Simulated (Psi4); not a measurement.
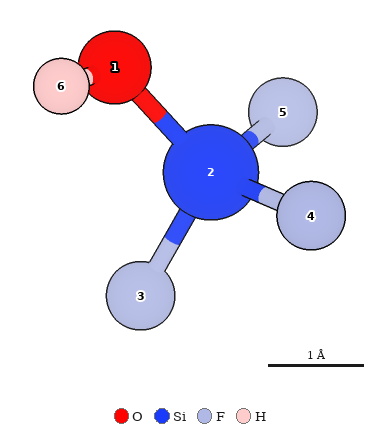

Figure 1. The structure (ball-and-stick view, seen at a tilt; atoms are numbered from 1 in the order of the input). Bond lengths as drawn: F–Si 1.56 to 1.57 Å, H–O 0.96 Å and O–Si 1.60 Å.

# Energy and gradient calculation, with input and output: SiHOF3

System: SiHOF3, SMILES O[Si](F)(F)F.
Method: HF/6-311+G**, RHF (Psi4 1.11).

The geometry comes from this level: PBE0-D4/def2-TZVP.

The input (f3hosi.py)
```python
import psi4

psi4.set_memory(1600000000)
psi4.set_num_threads(1)
psi4.core.set_output_file('output.dat', False)

molecule = psi4.geometry("""
0 1
O     -0.219800     0.531700     1.122400
Si     0.217900    -0.093400    -0.288700
F     -0.639100     0.464300    -1.482900
F      0.075600    -1.658700    -0.320700
F      1.718500     0.281100    -0.527400
H     -1.111000     0.410900     1.451000
symmetry c1
""")

psi4.set_options({
    'basis': '6-311+G**',
    'reference': 'rhf',
    'scf_type': 'df',
    'diis': False,
    'scf_initial_accelerator': 'none',
    'maxiter': 80,
})

e_tot, wfn = psi4.gradient('hf', return_wfn=True)
print('gradient / Eh bohr^-1')
print(e_tot.np.round(6))
print(f'energy = {wfn.energy():.10f} Eh')
```

Command:
```bash
python f3hosi.py
```

Log
```
gradient() will perform analytic gradient computation.

   => Loading Basis Set <=

    Name: 6-311+G**
    Role: ORBITAL
    Keyword: BASIS

         ---------------------------------------------------------
                                   SCF
                              RHF Reference
                        1 Threads,   1525 MiB Core
         ---------------------------------------------------------

  ==> Geometry <==

    Molecular point group: c1
    Full point group: C1

    Geometry (in Angstrom), charge = 0, multiplicity = 1:

       Center              X                  Y                   Z               Mass
    ------------   -----------------  -----------------  -----------------  -----------------
         O           -0.449307042258     0.640017613185     1.445491055068    15.994914619570
         SI          -0.011607042258     0.014917613185     0.034391055068    27.976926534650
         F           -0.868607042258     0.572617613185    -1.159808944932    18.998403162730
         F           -0.153907042258    -1.550382386815     0.002391055068    18.998403162730
         F            1.488992957742     0.389417613185    -0.204308944932    18.998403162730
         H           -1.340507042258     0.519217613185     1.774091055068     1.007825032230

  Running in c1 symmetry.

  Rotational constants: A =      0.13794  B =      0.13506  C =      0.13376 [cm^-1]
  Rotational constants: A =   4135.41368  B =   4048.88243  C =   4009.89047 [MHz]
  Nuclear repulsion =  271.040296606161803

  Charge       = 0
  Multiplicity = 1
  Electrons    = 50
  Nalpha       = 25
  Nbeta        = 25

  ==> Algorithm <==

  SCF Algorithm Type is DF.
  DIIS disabled.
  MOM disabled.
  Fractional occupation disabled.
  Guess Type is SAD.
  Energy threshold   = 1.00e-08
  Density threshold  = 1.00e-08
  Integral threshold = 1.00e-12

  ==> Primary Basis <==

  Basis Set: 6-311+G**
    Blend: 6-311+G**
    Number of shells: 58
    Number of basis functions: 124
    Number of Cartesian functions: 129
    Spherical Harmonics?: true
    Max angular momentum: 2

   => Loading Basis Set <=

    Name: (6-311+G** AUX)
    Role: JKFIT
    Keyword: DF_BASIS_SCF

  ==> Integral Setup <==

  DFHelper Memory: AOs need 0.071 GiB; user supplied 1.118 GiB.
  SCF_SUBTYPE=INCORE selected. In-core MEM_DF algorithm will be used.
  Using in-core AOs.

  ==> MemDFJK: Density-Fitted J/K Matrices <==

    J tasked:                   Yes
    K tasked:                   Yes
    wK tasked:                   No
    Memory [MiB]:              1144
    Algorithm:                 Core
    Schwarz Cutoff:           1E-12
    Mask sparsity (%):       3.2518
    Fitting Condition:        1E-10

   => Auxiliary Basis Set <=

  Basis Set: (6-311+G** AUX)
    Blend: HEAVY-AUG-CC-PVTZ-JKFIT
    Number of shells: 172
    Number of basis functions: 592
    Number of Cartesian functions: 739
    Spherical Harmonics?: true
    Max angular momentum: 4

  Minimum eigenvalue in the overlap matrix is 6.0414929260E-04.
  Reciprocal condition number of the overlap matrix is 8.1528687034E-05.
    Using symmetric orthogonalization.

  ==> Pre-Iterations <==

  SCF Guess: Superposition of Atomic Densities via on-the-fly atomic UHF (no occupation information).

   -------------------------
    Irrep   Nso     Nmo
   -------------------------
     A        124     124
   -------------------------
    Total     124     124
   -------------------------

  ==> Iterations <==

                           Total Energy        Delta E     RMS |[F,P]|

   @DF-RHF iter SAD:  -661.95914475901145   -6.61959e+02   0.00000e+00
   @DF-RHF iter   1:  -662.92716406169802   -9.68019e-01   5.32273e-03
   @DF-RHF iter   2:  -663.02196666486759   -9.48026e-02   3.26389e-03
   @DF-RHF iter   3:  -663.05016483053510   -2.81982e-02   2.06974e-03
   @DF-RHF iter   4:  -663.06068647927520   -1.05216e-02   1.28005e-03
   @DF-RHF iter   5:  -663.06483265251700   -4.14617e-03   8.07439e-04
   @DF-RHF iter   6:  -663.06644872069251   -1.61607e-03   5.03253e-04
   @DF-RHF iter   7:  -663.06708815972331   -6.39439e-04   3.16941e-04
   @DF-RHF iter   8:  -663.06734027910954   -2.52119e-04   1.98801e-04
   @DF-RHF iter   9:  -663.06744057947617   -1.00300e-04   1.25492e-04
   @DF-RHF iter  10:  -663.06748054292109   -3.99634e-05   7.92083e-05
   @DF-RHF iter  11:  -663.06749658309354   -1.60402e-05   5.02368e-05
   @DF-RHF iter  12:  -663.06750304943193   -6.46634e-06   3.19279e-05
   @DF-RHF iter  13:  -663.06750567532652   -2.62589e-06   2.03826e-05
   @DF-RHF iter  14:  -663.06750674830710   -1.07298e-06   1.30556e-05
   @DF-RHF iter  15:  -663.06750719016009   -4.41853e-07   8.40049e-06
   @DF-RHF iter  16:  -663.06750737346385   -1.83304e-07   5.42721e-06
   @DF-RHF iter  17:  -663.06750745013244   -7.66686e-08   3.52245e-06
   @DF-RHF iter  18:  -663.06750748245543   -3.23230e-08   2.29612e-06
   @DF-RHF iter  19:  -663.06750749619528   -1.37399e-08   1.50343e-06
   @DF-RHF iter  20:  -663.06750750208357   -5.88830e-09   9.88544e-07
   @DF-RHF iter  21:  -663.06750750462538   -2.54181e-09   6.52653e-07
   @DF-RHF iter  22:  -663.06750750573246   -1.10708e-09   4.32517e-07
   @DF-RHF iter  23:  -663.06750750621734   -4.84874e-10   2.87638e-07
   @DF-RHF iter  24:  -663.06750750643050   -2.13163e-10   1.91894e-07
   @DF-RHF iter  25:  -663.06750750652611   -9.56106e-11   1.28384e-07
   @DF-RHF iter  26:  -663.06750750656795   -4.18368e-11   8.61088e-08
   @DF-RHF iter  27:  -663.06750750658671   -1.87583e-11   5.78814e-08
   @DF-RHF iter  28:  -663.06750750659546   -8.75389e-12   3.89811e-08
   @DF-RHF iter  29:  -663.06750750659933   -3.86535e-12   2.62954e-08
   @DF-RHF iter  30:  -663.06750750660058   -1.25056e-12   1.77626e-08
   @DF-RHF iter  31:  -663.06750750660240   -1.81899e-12   1.20129e-08
   @DF-RHF iter  32:  -663.06750750660240    0.00000e+00   8.13232e-09
  Energy and wave function converged.

  ==> Post-Iterations <==

    Orbital Energies [Eh]
    ---------------------

    Doubly Occupied:

       1A    -68.932186     2A    -26.329219     3A    -26.329200
       4A    -26.326824     5A    -20.612698     6A     -6.267364
       7A     -4.377430     8A     -4.377028     9A     -4.376347
      10A     -1.656689    11A     -1.626585    12A     -1.626384
      13A     -1.405423    14A     -0.851577    15A     -0.785064
      16A     -0.765152    17A     -0.761015    18A     -0.716853
      19A     -0.710562    20A     -0.705284    21A     -0.685314
      22A     -0.680774    23A     -0.665045    24A     -0.604743
      25A     -0.574332

    Virtual:

      26A      0.046582    27A      0.072908    28A      0.076648
      29A      0.079509    30A      0.198292    31A      0.217525
      32A      0.238078    33A      0.241454    34A      0.248221
      35A      0.268372    36A      0.269459    37A      0.293282
      38A      0.316942    39A      0.332608    40A      0.342436
      41A      0.373684    42A      0.406188    43A      0.406200
      44A      0.418043    45A      0.428445    46A      0.435617
      47A      0.453425    48A      0.478325    49A      0.486205
      50A      0.487155    51A      0.531095    52A      0.542661
      53A      0.576110    54A      0.656170    55A      0.790278
      56A      0.834884    57A      0.873313    58A      1.133730
      59A      1.223029    60A      1.224238    61A      1.268996
      62A      1.306859    63A      1.326558    64A      1.424273
      65A      1.430207    66A      1.446223    67A      1.557339
      68A      1.565798    69A      1.581181    70A      1.583447
      71A      1.585478    72A      1.631325    73A      1.651922
      74A      1.656507    75A      1.698741    76A      1.714545
      77A      1.774498    78A      1.941644    79A      2.255612
      80A      2.261606    81A      2.307984    82A      2.356338
      83A      2.780784    84A      3.239486    85A      3.376919
      86A      3.448357    87A      3.709338    88A      4.143213
      89A      4.163205    90A      4.172656    91A      4.174805
      92A      4.181509    93A      4.189927    94A      4.190812
      95A      4.207521    96A      4.221722    97A      4.230112
      98A      4.318234    99A      4.352731   100A      4.364066
     101A      4.470868   102A      4.712435   103A      4.725582
     104A      5.485103   105A      5.553328   106A      6.014013
     107A      6.346596   108A      6.870214   109A      6.880388
     110A      6.933916   111A      6.936029   112A      6.939967
     113A      6.981690   114A      7.022036   115A      7.025097
     116A      7.029081   117A     12.282638   118A     12.299191
     119A     12.315443   120A     51.548031   121A     68.743734
     122A     68.752885   123A     68.755351   124A    144.094318

    Final Occupation by Irrep:
              A
    DOCC [    25 ]
    NA   [    25 ]
    NB   [    25 ]

  @DF-RHF Final Energy:  -663.06750750660240

   => Energetics <=

    Nuclear Repulsion Energy =            271.0402966061618031
    One-Electron Energy =               -1462.7174265379835560
    Two-Electron Energy =                 528.6096224252194133
    Total Energy =                       -663.0675075066023965

Computation Completed

Properties will be evaluated at   0.000000,   0.000000,   0.000000 [a0]

Properties computed using the SCF density matrix

 Multipole Moments:

 ------------------------------------------------------------------------------------
     Multipole            Electronic (a.u.)      Nuclear  (a.u.)        Total (a.u.)
 ------------------------------------------------------------------------------------

 L = 1.  Multiply by 2.5417464519 to convert [e a0] to [Debye]
 Dipole X            :          0.9030359           -1.6991512           -0.7961153
 Dipole Y            :         -1.0212056            1.0451710            0.0239654
 Dipole Z            :         -2.4210074            2.9554424            0.5344350
 Magnitude           :                                                    0.9591636

 ------------------------------------------------------------------------------------

	total time  =          2 seconds =       0.03 minutes

         ------------------------------------------------------------
                                   SCF GRAD
         ------------------------------------------------------------

  ==> Geometry <==

    Molecular point group: c1
    Full point group: C1

    Geometry (in Angstrom), charge = 0, multiplicity = 1:

       Center              X                  Y                   Z               Mass
    ------------   -----------------  -----------------  -----------------  -----------------
         O           -0.449307042258     0.640017613185     1.445491055068    15.994914619570
         SI          -0.011607042258     0.014917613185     0.034391055068    27.976926534650
         F           -0.868607042258     0.572617613185    -1.159808944932    18.998403162730
         F           -0.153907042258    -1.550382386815     0.002391055068    18.998403162730
         F            1.488992957742     0.389417613185    -0.204308944932    18.998403162730
         H           -1.340507042258     0.519217613185     1.774091055068     1.007825032230

  Nuclear repulsion =  271.040296606161803

  ==> Basis Set <==

  Basis Set: 6-311+G**
    Blend: 6-311+G**
    Number of shells: 58
    Number of basis functions: 124
    Number of Cartesian functions: 129
    Spherical Harmonics?: true
    Max angular momentum: 2

  ==> DFJKGrad: Density-Fitted SCF Gradients <==

    Gradient:                    1
    J tasked:                  Yes
    K tasked:                  Yes
    wK tasked:                  No
    Integrals threads:           1
    Memory [MiB]:             1144
    Schwarz Cutoff:          1E-12
    Fitting Condition:       1E-10

   => Auxiliary Basis Set <=

  Basis Set: (6-311+G** AUX)
    Blend: HEAVY-AUG-CC-PVTZ-JKFIT
    Number of shells: 172
    Number of basis functions: 592
    Number of Cartesian functions: 739
    Spherical Harmonics?: true
    Max angular momentum: 4

  -Total Gradient:
     Atom            X                  Y                   Z
    ------   -----------------  -----------------  -----------------
       1        0.019102095154     0.007832153574     0.002530107943
       2       -0.003510168208    -0.002972455928    -0.003205192575
       3       -0.002384330249     0.002071782111    -0.003921838018
       4        0.000013920843    -0.004995548722    -0.000030482842
       5        0.004226873167     0.001870668504     0.000823256768
       6       -0.017448390703    -0.003806599536     0.003804148720

	total time  =          1 seconds =       0.02 minutes
```

Standard output
```
gradient / Eh bohr^-1
[[ 1.9102e-02  7.8320e-03  2.5300e-03]
 [-3.5100e-03 -2.9720e-03 -3.2050e-03]
 [-2.3840e-03  2.0720e-03 -3.9220e-03]
 [ 1.4000e-05 -4.9960e-03 -3.0000e-05]
 [ 4.2270e-03  1.8710e-03  8.2300e-04]
 [-1.7448e-02 -3.8070e-03  3.8040e-03]]
energy = -663.0675075066 Eh
```

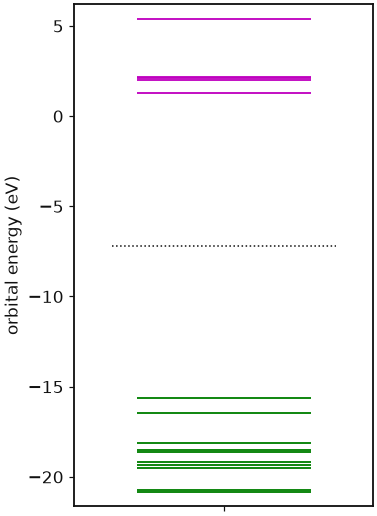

Figure 2. Orbital energies near the frontier; the dotted line parts filled from empty levels, and levels within 0.02 eV of each other stand side by side. Highest filled −15.63 eV, lowest empty 1.27 eV, 16.90 eV apart.

Key numbers

- outcome: converged
- total energy: −663.067508 hartree
- basis functions: 124
- largest force: 1.070 eV/Å
- HOMO: −15.63 eV
- LUMO: 1.27 eV
- dipole moment: 2.44 D
- hardware: 1 thread of Intel Xeon @ 2.50GHz (Skylake/Cascade Lake), 16 GiB of memory available, shared host
- wall time: 5.1 s
- peak memory: 0.26 GiB
